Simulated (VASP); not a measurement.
**MoN2: geometry relaxation (part 1 of 4)**

The run: geometry relaxation of MoN2 (3 atoms in the cell). Method and program: Kohn-Sham DFT of a periodic cell, PBE with D3(BJ), VASP PAW PBE potentials, recommended (VASP 6.6.1).

The run did not end well.

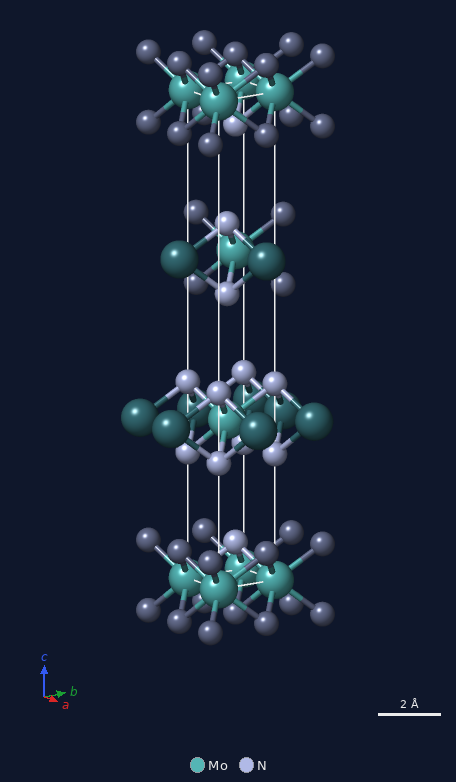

**Figure 1.** The structure as given in the input (ball-and-stick view of the cell 3 times as large as that of the calculation, set on its symmetry axes, seen slightly off an axis; neighbours outside the cell are drawn fainter). Near neighbours in the crystal (not all of them lie inside the picture): Mo has 6 N at 1.98 to 2.04 Å; N has 3 Mo at 1.98 to 2.04 Å.

INCAR
```
ALGO = Fast ; EDIFF = 1E-7
EDIFFG = -0.002 ; ENCUT = 700
GGA = PE ; IBRION = 2
ISIF = 3 ; ISMEAR = 0
IVDW = 12 ; LASPH = True
LCHARG = False ; LREAL = False
LWAVE = False ; NELM = 100
NSW = 80 ; PREC = Accurate
SIGMA = 0.02
```

KPOINTS
```
k-points
0
Gamma
  12 12 12
```

POSCAR
```
MoN2
1.0
    1.4270000000      0.8238788300      5.3126666700
   -1.4270000000      0.8238788300      5.3126666700
    0.0000000000     -1.6477576700      5.3126666700
Mo N
1 2
Direct
    1.0000000000      0.0000000000      0.0000000000
    0.2580000000      0.2580000000      0.2580000000
    0.4020000000      0.4020000000      0.4020000000
```

Hardware: 1 thread of AMD EPYC (Zen 3), 64 GiB of memory available, shared host.

Launch command:
```bash
cat potpaw_PBE.64/Mo_sv/POTCAR potpaw_PBE.64/N/POTCAR > POTCAR
mpirun -np 1 vasp_std > vasp.out
```

OSZICAR
```
N       E                     dE             d eps       ncg     rms          rms(c)
DAV:   1     0.223497781577E+03    0.22350E+03   -0.16194E+04  6048   0.187E+03
DAV:   2    -0.245374997732E+02   -0.24804E+03   -0.24554E+03  8080   0.470E+02
DAV:   3    -0.323689997624E+02   -0.78315E+01   -0.77371E+01  7232   0.895E+01
DAV:   4    -0.324552622123E+02   -0.86262E-01   -0.86217E-01  7888   0.920E+00
DAV:   5    -0.324560559183E+02   -0.79371E-03   -0.79357E-03  7288   0.793E-01    0.458E+01
RMM:   6    -0.311934774547E+02    0.12626E+01   -0.49181E+01  6633   0.439E+01    0.166E+01
RMM:   7    -0.263270931101E+02    0.48664E+01   -0.11190E+01  6079   0.321E+01    0.123E+01
RMM:   8    -0.264388132996E+02   -0.11172E+00   -0.27160E+00  6371   0.110E+01    0.709E+00
RMM:   9    -0.259696415204E+02    0.46917E+00   -0.50008E-01  6228   0.609E+00    0.195E+00
RMM:  10    -0.259533152508E+02    0.16326E-01   -0.11780E-01  6280   0.281E+00    0.762E-01
RMM:  11    -0.259532120063E+02    0.10324E-03   -0.22235E-02  6446   0.128E+00    0.266E-01
RMM:  12    -0.259532862607E+02   -0.74254E-04   -0.55128E-03  6513   0.595E-01    0.149E-01
RMM:  13    -0.259532495608E+02    0.36700E-04   -0.85294E-04  6546   0.272E-01    0.240E-02
RMM:  14    -0.259532707305E+02   -0.21170E-04   -0.20341E-04  6942   0.108E-01    0.124E-02
RMM:  15    -0.259532728094E+02   -0.20789E-05   -0.26667E-05  6873   0.442E-02    0.399E-03
RMM:  16    -0.259532730096E+02   -0.20018E-06   -0.48756E-06  6957   0.195E-02    0.214E-03
RMM:  17    -0.259532730977E+02   -0.88157E-07   -0.85273E-07  5288   0.846E-03
   1 F= -.26694757E+02 E0= -.26694347E+02  d E =-.266948E+02
       N       E                     dE             d eps       ncg     rms          rms(c)
DAV:   1    -0.311509689975E+02   -0.51977E+01   -0.19193E+02  6048   0.154E+02    0.199E+01
RMM:   2    -0.302009472106E+02    0.95002E+00   -0.17767E+01  6113   0.387E+01    0.152E+01
RMM:   3    -0.261068631352E+02    0.40941E+01   -0.35664E+00  6089   0.172E+01    0.905E+00
RMM:   4    -0.259184396910E+02    0.18842E+00   -0.21226E+00  6049   0.127E+01    0.190E+00
RMM:   5    -0.259522366655E+02   -0.33797E-01   -0.24539E-01  6330   0.491E+00    0.180E+00
RMM:   6    -0.259257733565E+02    0.26463E-01   -0.36954E-02  6463   0.180E+00    0.102E+00
RMM:   7    -0.259230821373E+02    0.26912E-02   -0.13863E-02  6258   0.108E+00    0.496E-01
RMM:   8    -0.259239011228E+02   -0.81899E-03   -0.39833E-03  6233   0.525E-01    0.138E-01
RMM:   9    -0.259239002530E+02    0.86976E-06   -0.14245E-03  6689   0.329E-01    0.781E-02
RMM:  10    -0.259238960966E+02    0.41564E-05   -0.24534E-04  6356   0.143E-01    0.363E-02
RMM:  11    -0.259238853278E+02    0.10769E-04   -0.65856E-05  6802   0.646E-02    0.475E-03
RMM:  12    -0.259238877243E+02   -0.23965E-05   -0.13204E-05  7352   0.262E-02    0.291E-03
RMM:  13    -0.259238880021E+02   -0.27782E-06   -0.16723E-06  5916   0.788E-03    0.131E-03
RMM:  14    -0.259238880235E+02   -0.21323E-07   -0.31165E-07  4345   0.332E-03
   2 F= -.26557961E+02 E0= -.26557284E+02  d E =0.136797E+00
       N       E                     dE             d eps       ncg     rms          rms(c)
DAV:   1    -0.277334941361E+02   -0.18096E+01   -0.60508E+01  6048   0.853E+01    0.192E+01
RMM:   2    -0.265479932915E+02    0.11855E+01   -0.35184E+00  6058   0.188E+01    0.485E+00
RMM:   3    -0.264756590313E+02    0.72334E-01   -0.13171E+00  6067   0.963E+00    0.438E+00
RMM:   4    -0.261644681899E+02    0.31119E+00   -0.43634E-01  6048   0.742E+00    0.164E+00
RMM:   5    -0.261684203124E+02   -0.39521E-02   -0.11031E-01  6338   0.286E+00    0.199E+00
RMM:   6    -0.261675958265E+02    0.82449E-03   -0.35441E-02  6544   0.160E+00    0.661E-01
RMM:   7    -0.261638261448E+02    0.37697E-02   -0.74024E-03  6375   0.883E-01    0.148E-01
RMM:   8    -0.261639042448E+02   -0.78100E-04   -0.24379E-03  6322   0.472E-01    0.710E-02
RMM:   9    -0.261639170833E+02   -0.12838E-04   -0.48086E-04  6641   0.219E-01    0.430E-02
RMM:  10    -0.261639273611E+02   -0.10278E-04   -0.12391E-04  7240   0.978E-02    0.128E-02
RMM:  11    -0.261639261135E+02    0.12475E-05   -0.14202E-05  6419   0.344E-02    0.362E-03
RMM:  12    -0.261639264264E+02   -0.31285E-06   -0.30594E-06  6073   0.139E-02    0.269E-03
RMM:  13    -0.261639264735E+02   -0.47109E-07   -0.42130E-07  4448   0.540E-03
   3 F= -.26858363E+02 E0= -.26858013E+02  d E =-.163605E+00
       N       E                     dE             d eps       ncg     rms          rms(c)
DAV:   1    -0.267918109012E+02   -0.62788E+00   -0.23901E+01  6176   0.508E+01    0.615E+00
RMM:   2    -0.268259950300E+02   -0.34184E-01   -0.28209E+00  6307   0.127E+01    0.573E+00
RMM:   3    -0.262467671871E+02    0.57923E+00   -0.63209E-01  6069   0.842E+00    0.148E+00
RMM:   4    -0.262529699654E+02   -0.62028E-02   -0.49164E-01  6101   0.432E+00    0.168E+00
RMM:   5    -0.262241481355E+02    0.28822E-01   -0.37333E-02  6065   0.222E+00    0.521E-01
RMM:   6    -0.262233669603E+02    0.78118E-03   -0.91084E-03  6208   0.729E-01    0.259E-01
RMM:   7    -0.262234012770E+02   -0.34317E-04   -0.14294E-03  6103   0.376E-01    0.910E-02
RMM:   8    -0.262234614190E+02   -0.60142E-04   -0.35273E-04  6384   0.182E-01    0.217E-02
RMM:   9    -0.262234691832E+02   -0.77642E-05   -0.79308E-05  6172   0.750E-02    0.122E-02
RMM:  10    -0.262234713009E+02   -0.21177E-05   -0.20128E-05  6648   0.346E-02    0.573E-03
RMM:  11    -0.262234716542E+02   -0.35327E-06   -0.34903E-06  5958   0.153E-02    0.161E-03
RMM:  12    -0.262234717738E+02   -0.11957E-06   -0.99694E-07  5501   0.727E-03    0.107E-03
RMM:  13    -0.262234717783E+02   -0.45316E-08   -0.14541E-07  3932   0.300E-03
   4 F= -.26928964E+02 E0= -.26928547E+02  d E =-.706011E-01
       N       E                     dE             d eps       ncg     rms          rms(c)
DAV:   1    -0.262235380560E+02   -0.66282E-04   -0.12648E-02  8624   0.116E+00    0.132E-01
RMM:   2    -0.262234488714E+02    0.89185E-04   -0.12547E-03  6192   0.276E-01    0.124E-01
RMM:   3    -0.262232410931E+02    0.20778E-03   -0.27950E-04  6080   0.176E-01    0.362E-02
RMM:   4    -0.262232295587E+02    0.11534E-04   -0.12792E-04  6079   0.847E-02    0.288E-02
RMM:   5    -0.262232197882E+02    0.97705E-05   -0.22332E-05  6142   0.481E-02    0.114E-02
RMM:   6    -0.262232193138E+02    0.47437E-06   -0.36330E-06  6093   0.198E-02    0.393E-03
RMM:   7    -0.262232198349E+02   -0.52111E-06   -0.10344E-06  5625   0.922E-03    0.144E-03
RMM:   8    -0.262232198181E+02    0.16836E-07   -0.25758E-07  4239   0.418E-03
   5 F= -.26928989E+02 E0= -.26928567E+02  d E =-.706264E-01
       N       E                     dE             d eps       ncg     rms          rms(c)
DAV:   1    -0.263100083734E+02   -0.86789E-01   -0.43279E+00  6048   0.190E+01    0.167E+00
RMM:   2    -0.263204494036E+02   -0.10441E-01   -0.36177E-01  6256   0.472E+00    0.268E+00
RMM:   3    -0.262381145445E+02    0.82335E-01   -0.75444E-02  6054   0.309E+00    0.637E-01
RMM:   4    -0.262363700542E+02    0.17445E-02   -0.42852E-02  6073   0.138E+00    0.369E-01
RMM:   5    -0.262346667506E+02    0.17033E-02   -0.54300E-03  6084   0.744E-01    0.197E-01
RMM:   6    -0.262342498394E+02    0.41691E-03   -0.86573E-04  6165   0.310E-01    0.981E-02
RMM:   7    -0.262342823728E+02   -0.32533E-04   -0.26362E-04  6086   0.149E-01    0.193E-02
RMM:   8    -0.262342762407E+02    0.61321E-05   -0.67317E-05  6371   0.759E-02    0.106E-02
RMM:   9    -0.262342772660E+02   -0.10253E-05   -0.11800E-05  6396   0.281E-02    0.412E-03
RMM:  10    -0.262342776287E+02   -0.36274E-06   -0.24417E-06  5911   0.121E-02    0.121E-03
RMM:  11    -0.262342777180E+02   -0.89241E-07   -0.39154E-07  4586   0.504E-03
   6 F= -.26944511E+02 E0= -.26944004E+02  d E =-.155220E-01
       N       E                     dE             d eps       ncg     rms          rms(c)
DAV:   1    -0.268115335174E+02   -0.57726E+00   -0.32592E+01  6048   0.520E+01    0.461E+00
RMM:   2    -0.268202346940E+02   -0.87012E-02   -0.26512E+00  6301   0.127E+01    0.632E+00
RMM:   3    -0.262723828990E+02    0.54785E+00   -0.52106E-01  6063   0.806E+00    0.190E+00
RMM:   4    -0.262790683541E+02   -0.66855E-02   -0.34153E-01  6088   0.381E+00    0.151E+00
RMM:   5    -0.262474149745E+02    0.31653E-01   -0.67500E-02  6126   0.261E+00    0.716E-01
RMM:   6    -0.262408219327E+02    0.65930E-02   -0.13399E-02  6135   0.118E+00    0.318E-01
RMM:   7    -0.262410472528E+02   -0.22532E-03   -0.26801E-03  6169   0.462E-01    0.153E-01
RMM:   8    -0.262409152883E+02    0.13196E-03   -0.65674E-04  6604   0.228E-01    0.280E-02
RMM:   9    -0.262409152896E+02   -0.12674E-08   -0.91524E-05  6504   0.788E-02    0.127E-02
RMM:  10    -0.262409167848E+02   -0.14952E-05   -0.26076E-05  6611   0.406E-02    0.645E-03
RMM:  11    -0.262409170003E+02   -0.21555E-06   -0.54272E-06  6154   0.193E-02    0.203E-03
RMM:  12    -0.262409170517E+02   -0.51339E-07   -0.11634E-06  5634   0.866E-03    0.679E-04
RMM:  13    -0.262409170682E+02   -0.16545E-07   -0.18108E-07  3951   0.327E-03
   7 F= -.26964956E+02 E0= -.26964284E+02  d E =-.359665E-01
       N       E                     dE             d eps       ncg     rms          rms(c)
DAV:   1    -0.262479949157E+02   -0.70779E-02   -0.23170E-01  6784   0.460E+00    0.581E-01
RMM:   2    -0.262491378459E+02   -0.11429E-02   -0.31219E-02  6234   0.141E+00    0.715E-01
RMM:   3    -0.262423963186E+02    0.67415E-02   -0.63037E-03  6048   0.872E-01    0.120E-01
RMM:   4    -0.262422481473E+02    0.14817E-03   -0.29868E-03  6085   0.396E-01    0.963E-02
RMM:   5    -0.262421637312E+02    0.84416E-04   -0.33775E-04  6063   0.199E-01    0.476E-02
RMM:   6    -0.262421634380E+02    0.29316E-06   -0.52479E-05  6214   0.756E-02    0.345E-02
RMM:   7    -0.262421657416E+02   -0.23036E-05   -0.18306E-05  6179   0.370E-02    0.537E-03
RMM:   8    -0.262421653970E+02    0.34460E-06   -0.51565E-06  6361   0.188E-02    0.229E-03
RMM:   9    -0.262421655370E+02   -0.13999E-06   -0.11317E-06  5324   0.900E-03    0.149E-03
RMM:  10    -0.262421655210E+02    0.16017E-07   -0.17855E-07  4064   0.373E-03
   8 F= -.26968913E+02 E0= -.26968236E+02  d E =-.395696E-02
       N       E                     dE             d eps       ncg     rms          rms(c)
DAV:   1    -0.262980263528E+02   -0.55861E-01   -0.20975E+00  6048   0.138E+01    0.175E+00
RMM:   2    -0.262989730094E+02   -0.94666E-03   -0.25944E-01  6219   0.415E+00    0.187E+00
RMM:   3    -0.262484205940E+02    0.50552E-01   -0.48041E-02  6048   0.248E+00    0.427E-01
RMM:   4    -0.262478610009E+02    0.55959E-03   -0.21064E-02  6077   0.105E+00    0.388E-01
RMM:   5    -0.262455890387E+02    0.22720E-02   -0.58617E-03  6089   0.790E-01    0.137E-01
RMM:   6    -0.262456642005E+02   -0.75162E-04   -0.85041E-04  6158   0.365E-01    0.123E-01
RMM:   7    -0.262456296463E+02    0.34554E-04   -0.31892E-04  6459   0.145E-01    0.271E-02
RMM:   8    -0.262456219882E+02    0.76581E-05   -0.52747E-05  6473   0.683E-02    0.683E-03
RMM:   9    -0.262456220788E+02   -0.90626E-07   -0.90884E-06  6437   0.268E-02    0.370E-03
RMM:  10    -0.262456221816E+02   -0.10278E-06   -0.19533E-06  5898   0.131E-02    0.139E-03
RMM:  11    -0.262456221999E+02   -0.18290E-07   -0.47505E-07  4724   0.592E-03
   9 F= -.26980625E+02 E0= -.26980021E+02  d E =-.156696E-01
       N       E                     dE             d eps       ncg     rms          rms(c)
DAV:   1    -0.264653995886E+02   -0.21978E+00   -0.85169E+00  6048   0.279E+01    0.367E+00
RMM:   2    -0.264707050459E+02   -0.53055E-02   -0.11156E+00  6223   0.854E+00    0.368E+00
RMM:   3    -0.262621222837E+02    0.20858E+00   -0.19683E-01  6048   0.511E+00    0.908E-01
RMM:   4    -0.262563165436E+02    0.58057E-02   -0.88083E-02  6070   0.212E+00    0.618E-01
RMM:   5    -0.262508222149E+02    0.54943E-02   -0.25461E-02  6094   0.160E+00    0.298E-01
RMM:   6    -0.262505623759E+02    0.25984E-03   -0.36906E-03  6095   0.794E-01    0.252E-01
RMM:   7    -0.262503932157E+02    0.16916E-03   -0.10308E-03  6551   0.284E-01    0.292E-02
RMM:   8    -0.262504011391E+02   -0.79234E-05   -0.18571E-04  6659   0.119E-01    0.116E-02
RMM:   9    -0.262504017724E+02   -0.63334E-06   -0.28483E-05  6665   0.510E-02    0.622E-03
RMM:  10    -0.262504018058E+02   -0.33403E-07   -0.45099E-06  6685   0.208E-02    0.286E-03
RMM:  11    -0.262504018939E+02   -0.88044E-07   -0.10532E-06  5581   0.957E-03    0.148E-03
RMM:  12    -0.262504018399E+02    0.53939E-07   -0.30014E-07  4289   0.473E-03
  10 F= -.27002500E+02 E0= -.27002121E+02  d E =-.375440E-01
       N       E                     dE             d eps       ncg     rms          rms(c)
DAV:   1    -0.271180046311E+02   -0.86760E+00   -0.34979E+01  6048   0.566E+01    0.765E+00
RMM:   2    -0.269526162521E+02    0.16539E+00   -0.42294E+00  6252   0.168E+01    0.647E+00
RMM:   3    -0.262883491531E+02    0.66427E+00   -0.70957E-01  6048   0.987E+00    0.173E+00
RMM:   4    -0.262591486083E+02    0.29201E-01   -0.33106E-01  6052   0.427E+00    0.102E+00
RMM:   5    -0.262443902259E+02    0.14758E-01   -0.79197E-02  6074   0.299E+00    0.580E-01
RMM:   6    -0.262447666865E+02   -0.37646E-03   -0.13143E-02  6107   0.146E+00    0.537E-01
RMM:   7    -0.262438520690E+02    0.91462E-03   -0.30433E-03  6517   0.528E-01    0.686E-02
RMM:   8    -0.262438417109E+02    0.10358E-04   -0.98960E-04  6445   0.244E-01    0.213E-02
RMM:   9    -0.262438494436E+02   -0.77327E-05   -0.14820E-04  6598   0.126E-01    0.165E-02
RMM:  10    -0.262438511291E+02   -0.16854E-05   -0.30955E-05  7026   0.479E-02    0.127E-02
RMM:  11    -0.262438499374E+02    0.11917E-05   -0.70406E-06  6173   0.249E-02    0.313E-03
RMM:  12    -0.262438500350E+02   -0.97581E-07   -0.23150E-06  6184   0.123E-02    0.112E-03
RMM:  13    -0.262438500536E+02   -0.18676E-07   -0.32021E-07  4346   0.438E-03
  11 F= -.27032412E+02 E0= -.27032204E+02  d E =-.674562E-01
       N       E                     dE             d eps       ncg     rms          rms(c)
DAV:   1    -0.296312150475E+02   -0.33874E+01   -0.14607E+02  6048   0.117E+02    0.162E+01
RMM:   2    -0.280571287039E+02    0.15741E+01   -0.14803E+01  6297   0.327E+01    0.104E+01
RMM:   3    -0.262799267153E+02    0.17772E+01   -0.23691E+00  6049   0.183E+01    0.316E+00
RMM:   4    -0.261335242412E+02    0.14640E+00   -0.12065E+00  6048   0.900E+00    0.181E+00
RMM:   5    -0.261063953736E+02    0.27129E-01   -0.19005E-01  6058   0.523E+00    0.138E+00
RMM:   6    -0.261145404860E+02   -0.81451E-02   -0.37008E-02  6200   0.227E+00    0.102E+00
RMM:   7    -0.261098631295E+02    0.46774E-02   -0.12150E-02  6514   0.105E+00    0.122E-01
RMM:   8    -0.261100292892E+02   -0.16616E-03   -0.36387E-03  6210   0.488E-01    0.591E-02
RMM:   9    -0.261100555056E+02   -0.26216E-04   -0.53539E-04  6658   0.227E-01    0.372E-02
RMM:  10    -0.261100574071E+02   -0.19015E-05   -0.12114E-04  6786   0.939E-02    0.200E-02
RMM:  11    -0.261100555140E+02    0.18931E-05   -0.19407E-05  6238   0.416E-02    0.532E-03
RMM:  12    -0.261100562980E+02   -0.78401E-06   -0.77714E-06  6496   0.206E-02    0.323E-03
RMM:  13    -0.261100563125E+02   -0.14526E-07   -0.14043E-06  5640   0.996E-03    0.595E-04
RMM:  14    -0.261100563638E+02   -0.51255E-07   -0.35508E-07  4447   0.398E-03
  12 F= -.26980240E+02 E0= -.26979968E+02  d E =-.152846E-01
       N       E                     dE             d eps       ncg     rms          rms(c)
DAV:   1    -0.286388272150E+02   -0.25288E+01   -0.97686E+01  6048   0.972E+01    0.104E+01
RMM:   2    -0.283971326238E+02    0.24169E+00   -0.11656E+01  6084   0.300E+01    0.114E+01
RMM:   3    -0.263362023490E+02    0.20609E+01   -0.18217E+00  6048   0.161E+01    0.279E+00
RMM:   4    -0.262684767813E+02    0.67726E-01   -0.97864E-01  6048   0.717E+00    0.166E+00
RMM:   5    -0.262339346429E+02    0.34542E-01   -0.12082E-01  6133   0.377E+00    0.664E-01
RMM:   6    -0.262299751972E+02    0.39594E-02   -0.17772E-02  6209   0.140E+00    0.408E-01
RMM:   7    -0.262302207968E+02   -0.24560E-03   -0.82464E-03  6097   0.827E-01    0.191E-01
RMM:   8    -0.262294889358E+02    0.73186E-03   -0.17907E-03  6227   0.464E-01    0.515E-02
RMM:   9    -0.262295224845E+02   -0.33549E-04   -0.65097E-04  6391   0.192E-01    0.278E-02
RMM:  10    -0.262295270728E+02   -0.45883E-05   -0.88601E-05  6702   0.909E-02    0.139E-02
RMM:  11    -0.262295269955E+02    0.77294E-07   -0.21145E-05  6789   0.383E-02    0.493E-03
RMM:  12    -0.262295270330E+02   -0.37496E-07   -0.38765E-06  6423   0.153E-02    0.109E-03
RMM:  13    -0.262295271787E+02   -0.14567E-06   -0.59122E-07  4702   0.564E-03    0.498E-04
RMM:  14    -0.262295271967E+02   -0.18048E-07   -0.11098E-07  3860   0.244E-03
  13 F= -.27033984E+02 E0= -.27033859E+02  d E =-.690282E-01
       N       E                     dE             d eps       ncg     rms          rms(c)
DAV:   1    -0.262392435558E+02   -0.97164E-02   -0.61233E-01  6048   0.758E+00    0.949E-01
RMM:   2    -0.262334214153E+02    0.58221E-02   -0.60830E-02  6213   0.211E+00    0.763E-01
RMM:   3    -0.262251646464E+02    0.82568E-02   -0.10150E-02  6048   0.117E+00    0.202E-01
RMM:   4    -0.262245335139E+02    0.63113E-03   -0.41405E-03  6048   0.538E-01    0.107E-01
RMM:   5    -0.262243911253E+02    0.14239E-03   -0.97026E-04  6074   0.346E-01    0.742E-02
RMM:   6    -0.262244241686E+02   -0.33043E-04   -0.15530E-04  6191   0.163E-01    0.470E-02
RMM:   7    -0.262244159594E+02    0.82092E-05   -0.58716E-05  6686   0.688E-02    0.466E-03
RMM:   8    -0.262244164855E+02   -0.52613E-06   -0.13435E-05  6369   0.311E-02    0.492E-03
RMM:   9    -0.262244163773E+02    0.10825E-06   -0.17592E-06  5747   0.134E-02    0.303E-03
RMM:  10    -0.262244163269E+02    0.50353E-07   -0.53390E-07  5148   0.632E-03
  14 F= -.27033944E+02 E0= -.27033835E+02  d E =-.689879E-01
       N       E                     dE             d eps       ncg     rms          rms(c)
DAV:   1    -0.262364339529E+02   -0.12018E-01   -0.52804E-01  6048   0.739E+00    0.903E-01
RMM:   2    -0.262313495947E+02    0.50844E-02   -0.27255E-02  6092   0.157E+00    0.412E-01
RMM:   3    -0.262289209857E+02    0.24286E-02   -0.47659E-03  6048   0.732E-01    0.160E-01
RMM:   4    -0.262285307869E+02    0.39020E-03   -0.22839E-03  6049   0.461E-01    0.130E-01
RMM:   5    -0.262284620776E+02    0.68709E-04   -0.47111E-04  6111   0.240E-01    0.108E-01
```

Cost: the PBE+D3(BJ) cell relaxation behind this (3 atoms in its input) was stopped at its time limit after 2.1 h of wall time on one MPI rank of AMD EPYC 7R13 (Zen 3). The machine was shared, so the time is rough.
